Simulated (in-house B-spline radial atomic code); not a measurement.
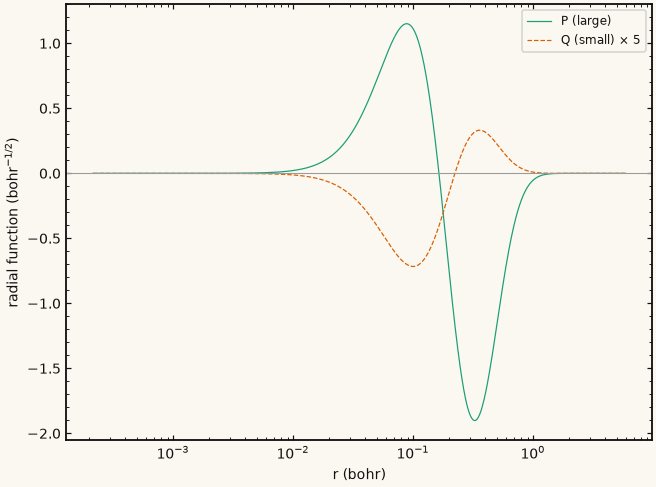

The Np⁵⁺ ion in the configuration [Kr] 4d9 4f14 5s2 5p6 5d10 5f3 6s2 6p6 (4d3/2: 3, 4d5/2: 6, 5f5/2: 1.2857, 5f7/2: 1.7143). Level of theory: Dirac-Hartree-Fock, average of configuration, Fermi nucleus, basis-set limit. Computed with an in-house B-spline radial code.

The plot shows the large and small radial components of the 4d5/2 spinor.

> What does the plot show?

The spinor has κ = −3: the large component has l = 2 and 1 radial node (r = 0.165 bohr), the small one has l = 3. The small component carries 0.29 % of the norm; ⟨r⟩ = 0.353 bohr and the eigenvalue is −878.3 eV.

The calculation behind this took 1.4 s (wall time) on one thread (processor not recorded).
